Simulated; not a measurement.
**Current across vacuum gaps: Al(111) / 3.5 Å vacuum / Al(111) and others**

Wanted: the decay constant and apparent barrier from a series of gaps about Al(111) / 3.5 Å vacuum / Al(111).

Calculated with an electronic-structure code; plane-wave DFT, LDA, PAW files; density and current solved under bias between two reservoirs (Landauer), atoms on ideal sites.

## 1. Set-up

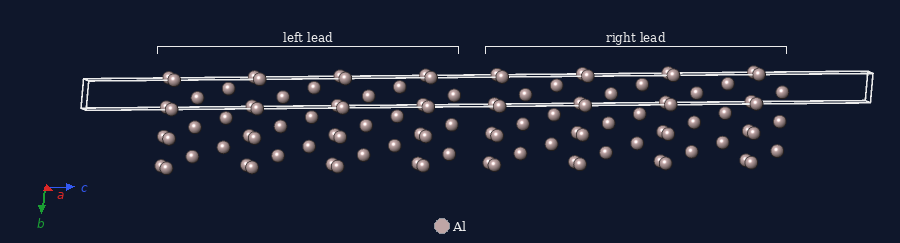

Start, viewed from the side, with the c axis across the page; aluminium light grey. 1×3×1 cells are drawn. Some periodic images of atoms are drawn too.

The cell holds 22 atoms: 22 Al. Cell: a = 2.862 Å, b = 2.862 Å, c = 64.242 Å, α = 90.0°, β = 90.0°, γ = 120.0°. It derives from Al. Regions: left lead, 11 atoms (11 Al); right lead, 11 atoms (11 Al). Vacuum lies along c.

## 2. The sweep at 3.5 Å

The density is solved on a 8×8 mesh with one point along the slab's normal, since vacuum closes the cell; the transmission takes a finer 18×18 mesh, because tunnelling weighs small parts of the zone. The current is taken at 300 K, and the energy step of 0.036 eV resolves that Fermi function; the density is filled with the wider smearing of 0.1 eV, which the coarser mesh needs. The outer part of each lead acts as a reservoir.

input.yaml

```yaml
crystal:
  lattice:
    - [2.862347037, 0.0, 0.0]
    - [-1.4311735185, 2.4788652485, 0.0]
    - [0.0, 0.0, 64.2419313834]
  atoms:
    - { symbol: Al, position: [0.0, 0.0, 0.1089631001] }
    - { symbol: Al, position: [0.3333333333, 0.6666666667, 0.1453427126] }
    - { symbol: Al, position: [0.6666666667, 0.3333333333, 0.1817223251] }
    - { symbol: Al, position: [0.0, 0.0, 0.2181019376] }
    - { symbol: Al, position: [0.3333333333, 0.6666666667, 0.2544815501] }
    - { symbol: Al, position: [0.6666666667, 0.3333333333, 0.2908611625] }
    - { symbol: Al, position: [0.0, 0.0, 0.327240775] }
    - { symbol: Al, position: [0.3333333333, 0.6666666667, 0.3636203875] }
    - { symbol: Al, position: [0.6666666667, 0.3333333333, 0.4] }
    - { symbol: Al, position: [0.0, 0.0, 0.4363796125] }
    - { symbol: Al, position: [0.3333333333, 0.6666666667, 0.472759225] }
    - { symbol: Al, position: [0.0, 0.0, 0.527240775] }
    - { symbol: Al, position: [0.3333333333, 0.6666666667, 0.5636203875] }
    - { symbol: Al, position: [0.6666666667, 0.3333333333, 0.6] }
    - { symbol: Al, position: [0.0, 0.0, 0.6363796125] }
    - { symbol: Al, position: [0.3333333333, 0.6666666667, 0.672759225] }
    - { symbol: Al, position: [0.6666666667, 0.3333333333, 0.7091388375] }
    - { symbol: Al, position: [0.0, 0.0, 0.7455184499] }
    - { symbol: Al, position: [0.3333333333, 0.6666666667, 0.7818980624] }
    - { symbol: Al, position: [0.6666666667, 0.3333333333, 0.8182776749] }
    - { symbol: Al, position: [0.0, 0.0, 0.8546572874] }
    - { symbol: Al, position: [0.3333333333, 0.6666666667, 0.8910368999] }
kpoints:
  mp_grid: { grid: [8, 8, 1] }
hamiltonian:
  xc: lda
scf:
  occupations: { method: fermi_dirac, width: 0.1 }
  max_iter: 80
output:
  current_voltage:
    leads: [[4, 5], [15, 16]]
    bias: [0.25, 0.5, 1.0]
    kmesh: [18, 18]
    de: 0.036
    electrode_ends: [10, 11]
  write_potential: true
  write_density: true
  volumetric_format: npy
  elf: true
```

Started as:

```console
dft run input.yaml --threads 8 --pin off --max-ram 14336MiB --backend cpu --events-out ev --progress --plain --runs-dir out
```

Numbers of over 12 decimals in the logs are rounded to 6 here.

Output:

```text
Engine: dft, x86_64-unknown-linux-gnu
Pseudopotentials: kind: paw
Pseudopotential: Al, paw, valence charge 3, recommended cutoff 420 eV (normal), Al.paw
Functional definition: SPW92
  exchange = slater_x
  correlation = pw_c
Crystal: 22 atoms, lattice volume = 455.820 Å³
Basis set: ecut = 420 eV, 8939 PW (Γ)
Bands: 55, of which v1, the nominal top of the filled ones, is band 33 counted from 1 (32 counted from 0)
Symmetry: 12 space group operations
Space group: P-3m1 (ITA 164), of the structure as read, at distance tolerance 7.7e-5 Å
k-points: 10 of 64
Non-local potential: Al, projectors of the file, l = 0: 2, l = 1: 2, l = 2: 1
PAW form: soft (Blöchl's): semilocal exchange-correlation on the pseudo side does not see the compensation charge
PAW frozen core: Al, regenerated for the run's functional, and the local potential with it (the file was generated under x = pbe(κ = 0.804, μ = 0.219515), c = pbe(β = 0.066725))
PAW one-centre angular grid: Al, 110 points (default); XC on 64 Gauss nodes
Initial density: superposition of atomic densities (neutral atoms: chi_scale 0, normalization atom), corrected by the library's trained network
Initial wavefunctions: pseudopotential atomic-orbital guess
Functional: x = slater, c = lda
SCF iter   1: F=—  HF=-11281.791757 eV  |F-HF|=—  |Δ(HF+E_count)|=         —  Δρ=3.40e-3  dr2=7.07e-1  ethr=1.77e-3  ⟨swp⟩=13.9  Hψ=3846  notcnv=0  defer=15
preconditioner: auto → LDOS  [metal: Δε(μ)=0.011 eV  Ē_g=7.053 eV  σ=0.100 eV  W_gap=0.03  n_scr=40 (ndim 8)  ℏωp=14.1 eV  f_vac=0.150  D(μ)=9.15/eV (n_scr^D=38)  β→1.0]
SCF iter   2: F=—  HF=-11281.756592 eV  |F-HF|=—  |Δ(HF+E_count)|=   3.52e-2  Δρ=7.74e-4  dr2=5.91e-3  ethr=1.07e-3  ⟨swp⟩=2.0  Hψ=670  notcnv=0  defer=33
SCF iter   3: F=—  HF=-11281.757482 eV  |F-HF|=—  |Δ(HF+E_count)|=   8.90e-4  Δρ=2.21e-4  dr2=1.00e-3  ethr=8.96e-6  ⟨swp⟩=2.3  Hψ=894  notcnv=0  defer=34
SCF iter   4: F=—  HF=-11281.757379 eV  |F-HF|=—  |Δ(HF+E_count)|=   1.02e-4  Δρ=5.90e-5  dr2=8.93e-5  ethr=1.52e-6  ⟨swp⟩=1.6  Hψ=716  notcnv=0  defer=34
SCF iter   5: F=—  HF=-11281.757421 eV  |F-HF|=—  |Δ(HF+E_count)|=   4.14e-5  Δρ=1.53e-5  dr2=3.46e-6  ethr=1.35e-7  ⟨swp⟩=2.6  Hψ=775  notcnv=0  defer=34
SCF iter   6: F=—  HF=-11281.757422 eV  |F-HF|=—  |Δ(HF+E_count)|=   9.74e-7  Δρ=3.25e-6  dr2=1.55e-7  ethr=5.24e-9  ⟨swp⟩=2.5  Hψ=847  notcnv=0  defer=34
SCF iter   7: F=-11281.757422 eV  HF=-11281.757422 eV  |F-HF|=1.15e-8  |Δ(HF+E_count)|=   1.23e-8  Δρ=8.82e-7  dr2=1.52e-8  ethr=1.52e-10  ⟨swp⟩=25.2  Hψ=3208  notcnv=0
SCF 1 converged in 7 iterations: F = -11281.757422 eV  dr2 = 1.52e-8
  greatest PAW one-centre occupation: 0.475 electrons in one spin orbital (limit 2), on the Al atom at site 21 (counted from 0), in its partial waves of l = 0
bias +0 V, iteration  1: dr2 2.50e-1 eV, mean Fermi level 5.2935 eV
bias +0 V, iteration  2: dr2 5.23e-4 eV, mean Fermi level 5.2914 eV
bias +0 V, iteration  3: dr2 5.68e-5 eV, mean Fermi level 5.2911 eV
bias +0 V, iteration  4: dr2 2.63e-6 eV, mean Fermi level 5.2912 eV
bias +0 V, iteration  5: dr2 3.35e-7 eV, mean Fermi level 5.2911 eV
bias +0 V, iteration  6: dr2 7.90e-9 eV, mean Fermi level 5.2912 eV
bias +0.25 V, iteration  1: dr2 1.41e1 eV, mean Fermi level 5.2941 eV
bias +0.25 V, iteration  2: dr2 6.42e-1 eV, mean Fermi level 5.2932 eV
bias +0.25 V, iteration  3: dr2 3.88e-3 eV, mean Fermi level 5.2924 eV
bias +0.25 V, iteration  4: dr2 4.93e-6 eV, mean Fermi level 5.2928 eV
bias +0.25 V, iteration  5: dr2 6.18e-6 eV, mean Fermi level 5.2928 eV
bias +0.25 V, iteration  6: dr2 1.64e-6 eV, mean Fermi level 5.2928 eV
bias +0.25 V, iteration  7: dr2 1.95e-7 eV, mean Fermi level 5.2929 eV
bias +0.25 V, iteration  8: dr2 5.65e-9 eV, mean Fermi level 5.2929 eV
bias +0.5 V, iteration  1: dr2 4.80e-3 eV, mean Fermi level 5.2947 eV
bias +0.5 V, iteration  2: dr2 2.38e-4 eV, mean Fermi level 5.2948 eV
bias +0.5 V, iteration  3: dr2 6.77e-6 eV, mean Fermi level 5.2948 eV
bias +0.5 V, iteration  4: dr2 4.17e-7 eV, mean Fermi level 5.2949 eV
bias +0.5 V, iteration  5: dr2 6.54e-8 eV, mean Fermi level 5.2949 eV
bias +1 V, iteration  1: dr2 1.25e-1 eV, mean Fermi level 5.3024 eV
bias +1 V, iteration  2: dr2 9.15e-3 eV, mean Fermi level 5.2992 eV
bias +1 V, iteration  3: dr2 9.42e-5 eV, mean Fermi level 5.2978 eV
bias +1 V, iteration  4: dr2 5.56e-6 eV, mean Fermi level 5.2976 eV
bias +1 V, iteration  5: dr2 5.62e-7 eV, mean Fermi level 5.2976 eV
bias +1 V, iteration  6: dr2 6.54e-8 eV, mean Fermi level 5.2976 eV
transmission: 103 of 999 steps passed
transmission: 211 of 999 steps passed
[...]
transmission: 999 of 999 steps passed
WARN: The output density's exchange-correlation potential varies sharply where the density is thin. Do not read a vacuum level from v_tot or v_xc, or from such a field of the output density. On a cell that repeats whose density bears no net charge and no dipole along the vacuum's axis use v_es (v_loc + v_h of the components); under efield.dipole_correction with no amplitude use v_es + v_field, which holds any externa [...]
SCF converged after 7 iterations
Free energy (F): -11281.757422 eV
Harris-Foulkes:  -11281.757422 eV  (|F-HF|=1.15e-8)
Internal energy: -11281.459871 eV  (E = F + TS)
E sigma→0 (E₀):  -11281.608646 eV
Entropy (-TS):   -0.297551 eV (-13.525 meV/atom)
Fermi energy:    5.280484 eV
--- Per-component energies (eV) ---
  E_band       = 68.830405
  E_kinetic    = 494.011582
  E_local      = -17682.795553  (includes V_loc(G=0)·N_el)
  E_nonlocal   = 241.259422
  E_hartree    = 8870.662238
  E_xc         = -860.356014
  E_vxc        = -638.070289  (∫ρ·V_xc dr)
  E_paw        = -9750.629261  (= ΣΔE_a)
  E_vpaw       = -86.896647  (= ΣTr[D̂ρ^β])
  E_aug_tail   = -0.000088  (compensation charges beyond the density's cutoff)
  E_ewald      = 7405.162039
  E_core_change = 1.225764  (= ΣΔE_core)
  E_smearing   = -0.297551  (= −TS)
  E_closure    = 0.000000  (closes the sum)
  Σ components = -11281.757422   (vs F -11281.757422, Δ=0.00e0)
--- Band table (eV; the first three rows and the last of 10) ---
  k-point 0: bands = [... 29 lower, 5.2608, 6.1130, 6.6104, 7.4286, 7.9349, 8.6215, 9.1016, 9.4356, ... 18 higher]
  k-point 1: bands = [... 29 lower, 5.5999, 6.4482, 6.9409, 7.7541, 8.2560, 8.9459, 9.4192, 9.7693, ... 18 higher]
  k-point 2: bands = [... 29 lower, 6.4508, 7.0026, 7.1952, 7.4473, 7.5827, 7.7751, 7.7834, 7.8911, ... 18 higher]
  k-point 9: bands = [... 29 lower, 4.0934, 4.1528, 4.2298, 4.2404, 4.2591, 4.4645, 4.4705, 4.6295, ... 18 higher]
--- Current–voltage curve ---
  leads      : [4, 5] from 7.00 to 30.37 and [15, 16] from 33.87 to 57.24 Å, reservoirs outside 21.87 and 42.37
  electrodes : end at 30.37 and 33.87 Å
  density    : 93 bands, filled at a thermal energy of 1.000e-1 eV; current at 300 K
  bias (V)   current (A)   every other point   every other energy   edges, levels   drop (V)   electrons moved   misfit (meV)   iterations
        +0      0.0000e0            0.0000e0             0.0000e0        0.0000e0     +0.000            0.00e0           15.2   6
     +0.25     1.1907e-5           1.1800e-5            1.1906e-5       1.4141e-7     +0.131           3.25e-3           17.9   8
      +0.5     2.3593e-5           2.3452e-5            2.3598e-5       2.0840e-9     +0.265           6.51e-3           26.5   5
        +1     4.8059e-5           4.7477e-5            4.8061e-5      4.9713e-10     +0.558           1.32e-2           43.3   6
  At 0 V the conductance is 4.8054e-5 S, 6.7726e14 S/m².
```

Run time: 77 s. Hardware: 8 threads of Intel Xeon Platinum 8488C (Sapphire Rapids), shared host; peak memory 2.4 GiB; 7.9 min of CPU time.

This step gave:

```yaml
free_energy: -11281.7574 eV
energy_at_zero_smearing: -11281.6086 eV
fermi_energy: 5.280 eV
conductance_at_0_v: 6.77e14 S/m²
conductance_at_0_v_per_cell: 0.6202 G₀
current_at_0p25_v: 1.19e-5 A
voltage_drop_at_0p25_v: 0.1308 V
current_at_0p5_v: 2.36e-5 A
voltage_drop_at_0p5_v: 0.2650 V
current_at_1_v: 4.81e-5 A
voltage_drop_at_1_v: 0.5580 V
cell_area: 7.095 Å²
i_v_at_the_lowest_positive_bias_per_cell: 0.6147 G₀
```

Cell area 7.095 Å². The current through one cell, I by bias:

```
bias (V)  current through one cell, I (μA)
   0.000                                 0
   0.250                              11.9
   0.500                              23.6
   1.000                              48.1
```

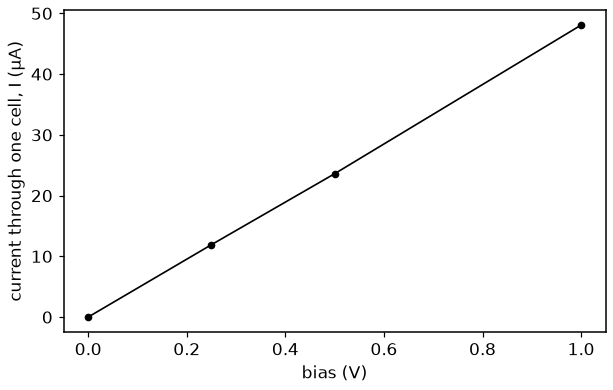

Current through one cell, I, plotted against bias.

Curves for up to five of the biases; the window between the two Fermi levels is ±V/2. The transmission per spin, zone mean by energy, zero at the mean Fermi level; read off at these points:

```
energy (eV)    0 V  0.25 V  0.5 V    1 V
      -0.60      -       -      -  0.590
      -0.50      -       -  0.628  0.589
      -0.40      -       -  0.606  0.611
      -0.36      -   0.645  0.628  0.615
      -0.20  0.619   0.621  0.604  0.627
       0.00  0.620   0.616  0.604  0.601
       0.14  0.646   0.630  0.619  0.618
       0.20  0.626   0.632  0.631  0.622
       0.40      -       -  0.683  0.653
       0.60      -       -      -  0.678
```

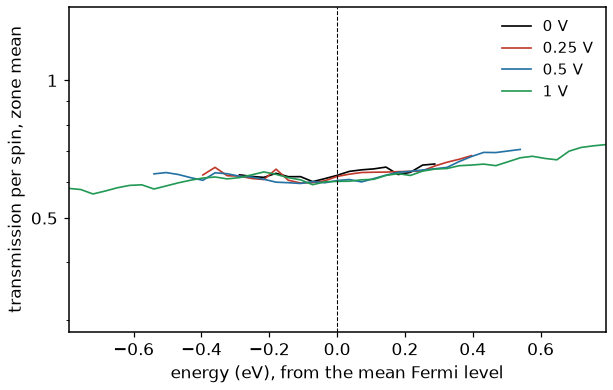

Transmission per spin, zone mean, plotted against energy.

The open channels of the leads at 0 V, zone mean by energy, zero at the Fermi level:

```
energy (eV)  channels left  channels right
     -0.288           1.28            1.28
     -0.252           1.32            1.32
     -0.216           1.39            1.39
     -0.180           1.35            1.35
     -0.144           1.35            1.35
     -0.108           1.39            1.39
     -0.072           1.35            1.35
     -0.036           1.35            1.35
      0.000           1.34            1.34
      0.036           1.37            1.37
      0.072           1.37            1.37
      0.108           1.37            1.37
      0.144           1.37            1.37
      0.180           1.34            1.34
      0.216           1.37            1.37
      0.252           1.43            1.43
      0.288           1.43            1.43
```

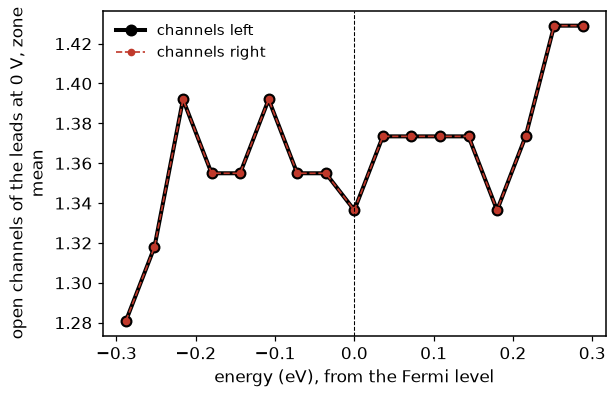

Open channels of the leads at 0 V, zone mean against energy.

Table of Hartree potential energy less that at 0 V, planar mean by z:

```
z (Å)  0.25 V (eV)  0.5 V (eV)  1 V (eV)
    5        0.102       0.205     0.443
   10        0.120       0.237     0.477
   15       0.0980       0.196     0.399
   20       0.0770       0.153     0.302
   25       0.0686       0.142     0.288
   30       0.0633       0.127     0.251
   35      -0.0534      -0.104    -0.219
   40      -0.0580      -0.113    -0.248
   45      -0.0674      -0.136    -0.287
   50       -0.105      -0.209    -0.428
   55       -0.121      -0.242    -0.492
   60       -0.104      -0.214    -0.423
```

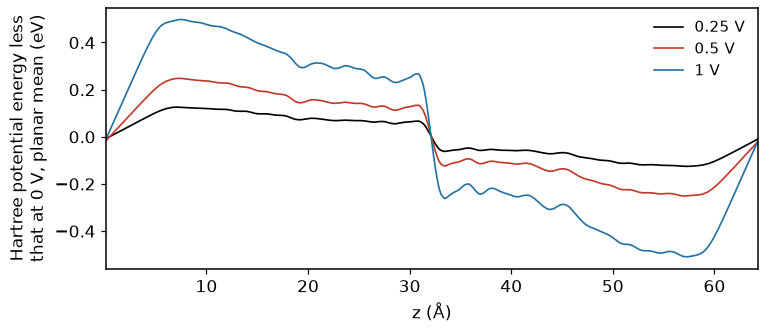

Hartree potential energy less that at 0 V, planar mean against z.

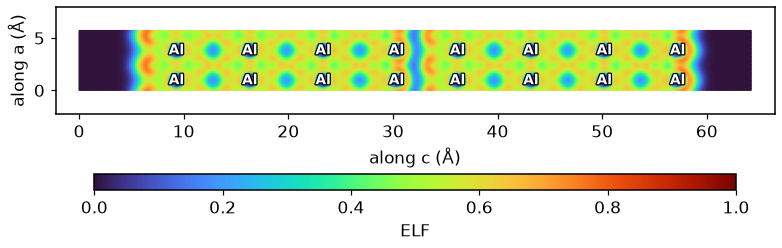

ELF in the ca plane at fractional y = 0.667, with atoms of Al within 0.2 Å of it. It is the smooth field of the valence electrons, not physical close to the nuclei.

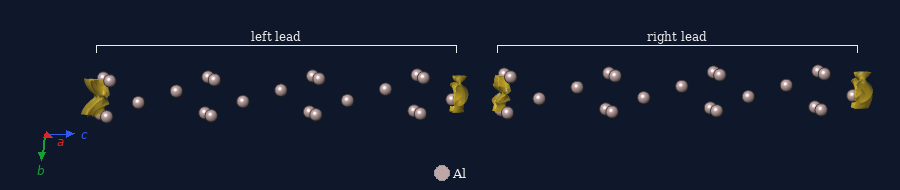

Surface of ELF = 0.68.

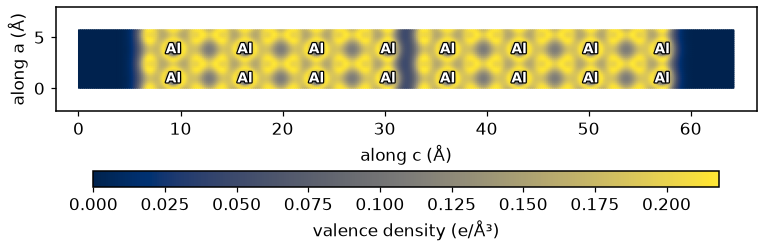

Valence density in the ca plane at fractional y = 0.667, with atoms of Al within 0.2 Å of it. It is the smooth field of the valence electrons, not physical close to the nuclei.

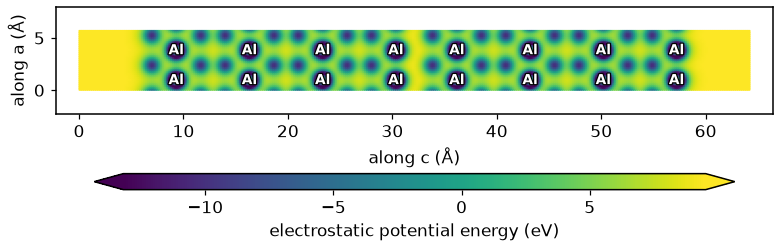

Electrostatic potential energy in the ca plane at fractional y = 0.667, with atoms of Al within 0.2 Å of it. With pseudopotentials it is smooth inside the atoms' cores, unlike the true potential.

I/V at 0.25 V is 0.6147 G0 per cell.

By hand: at 1 V the transmission averages 0.620 per spin between −V/2 and V/2, so I ≈ G0 T V = 7.748×10⁻⁵ S × 0.620 × 1 V = 4.8e-5 A, against 4.8e-5 A from the program's sum.

## 3. The sweep at 4.5 Å, gap 4.5 A, plane to plane

The electrodes are moved to 4.5 Å; the physical settings stay.

The cell differs from the one that the last finished run ended in (c 64.242 → 65.242 Å).

input.yaml

```yaml
crystal:
  lattice:
    - [2.862347037, 0.0, 0.0]
    - [-1.4311735185, 2.4788652485, 0.0]
    - [0.0, 0.0, 65.2419313834]
  atoms:
    - { symbol: Al, position: [0.0, 0.0, 0.107292961] }
    - { symbol: Al, position: [0.3333333333, 0.6666666667, 0.1431149626] }
    - { symbol: Al, position: [0.6666666667, 0.3333333333, 0.1789369642] }
    - { symbol: Al, position: [0.0, 0.0, 0.2147589658] }
    - { symbol: Al, position: [0.3333333333, 0.6666666667, 0.2505809673] }
    - { symbol: Al, position: [0.6666666667, 0.3333333333, 0.2864029689] }
    - { symbol: Al, position: [0.0, 0.0, 0.3222249705] }
    - { symbol: Al, position: [0.3333333333, 0.6666666667, 0.3580469721] }
    - { symbol: Al, position: [0.6666666667, 0.3333333333, 0.3938689737] }
    - { symbol: Al, position: [0.0, 0.0, 0.4296909752] }
    - { symbol: Al, position: [0.3333333333, 0.6666666667, 0.4655129768] }
    - { symbol: Al, position: [0.0, 0.0, 0.5344870232] }
    - { symbol: Al, position: [0.3333333333, 0.6666666667, 0.5703090248] }
    - { symbol: Al, position: [0.6666666667, 0.3333333333, 0.6061310263] }
    - { symbol: Al, position: [0.0, 0.0, 0.6419530279] }
    - { symbol: Al, position: [0.3333333333, 0.6666666667, 0.6777750295] }
    - { symbol: Al, position: [0.6666666667, 0.3333333333, 0.7135970311] }
    - { symbol: Al, position: [0.0, 0.0, 0.7494190327] }
    - { symbol: Al, position: [0.3333333333, 0.6666666667, 0.7852410342] }
    - { symbol: Al, position: [0.6666666667, 0.3333333333, 0.8210630358] }
    - { symbol: Al, position: [0.0, 0.0, 0.8568850374] }
    - { symbol: Al, position: [0.3333333333, 0.6666666667, 0.892707039] }
kpoints:
  mp_grid: { grid: [8, 8, 1] }
hamiltonian:
  xc: lda
scf:
  occupations: { method: fermi_dirac, width: 0.1 }
  max_iter: 80
output:
  current_voltage:
    leads: [[4, 5], [15, 16]]
    bias: [0.25, 0.5, 1.0]
    kmesh: [18, 18]
    de: 0.036
    electrode_ends: [10, 11]
  write_potential: true
  write_density: true
  volumetric_format: npy
```

Output:

```text
[...]
Crystal: 22 atoms, lattice volume = 462.916 Å³
Basis set: ecut = 420 eV, 9075 PW (Γ)
Bands: 55, of which v1, the nominal top of the filled ones, is band 33 counted from 1 (32 counted from 0)
Symmetry: 12 space group operations
[...]
k-points: 10 of 64
[...]
--- Current–voltage curve ---
[...]
electrodes : end at 30.37 and 34.87 Å
  density    : 95 bands, filled at a thermal energy of 1.000e-1 eV; current at 300 K
[...]
+0.5     6.8124e-6           6.6191e-6            6.8132e-6      1.5625e-10     +0.440           8.86e-3           14.7   5
        +1     1.3951e-5           1.3836e-5            1.3963e-5       3.1660e-8     +0.891           1.77e-2           18.5   6
  At 0 V the conductance is 1.3501e-5 S, 1.9029e14 S/m².
[key lines of the parts left out:]
SCF converged after 7 iterations
Free energy (F): -11281.521690 eV
Fermi energy:    5.126751 eV
```

Elapsed: 79 s, on 8 threads; peak memory 2.4 GiB.

Numbers from this step:

| Quantity | Value |
| --- | --- |
| free energy | -11281.5217 eV |
| energy at zero smearing | -11281.3702 eV |
| Fermi energy | 5.127 eV |
| conductance at 0 V | 1.90e14 S/m² |
| conductance at 0 V per cell | 0.1743 G₀ |
| current at 0.25 V | 3.35e-6 A |
| voltage drop at 0.25 V | 0.2191 V |
| current at 0.5 V | 6.81e-6 A |
| voltage drop at 0.5 V | 0.4400 V |
| current at 1 V | 1.40e-5 A |
| voltage drop at 1 V | 0.8907 V |
| I/V at the lowest positive bias, per cell | 0.1732 G₀ |

Cell area 7.095 Å². Current through one cell, I against bias:

```
bias (V)  current through one cell, I (μA)
   0.000                                 0
   0.250                              3.35
   0.500                              6.81
   1.000                              14.0
```

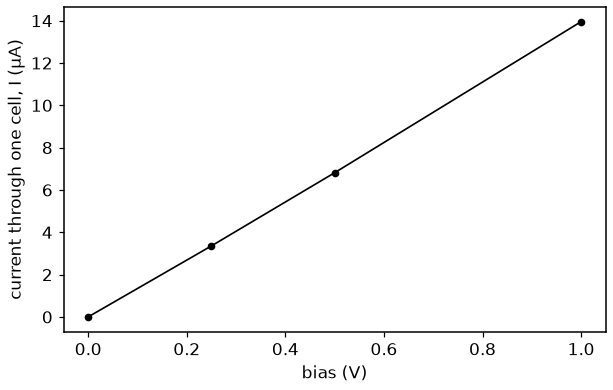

Current through one cell, I, plotted against bias.

I/V at 0.25 V is 0.1732 G0 per cell, against 0.6147 at 3.5 Å.

(Continued in part 2 of 2.)

[Logs are printed without paths, hosts, clocks, repeated set-up lines and the standing remarks that a program may print on its own settings, such as how far it seeks lower states.]

[Hosts, paths, dates, database ids (printed as entryN), source tags and the programs' standing remarks are cut or masked in the printed files.]
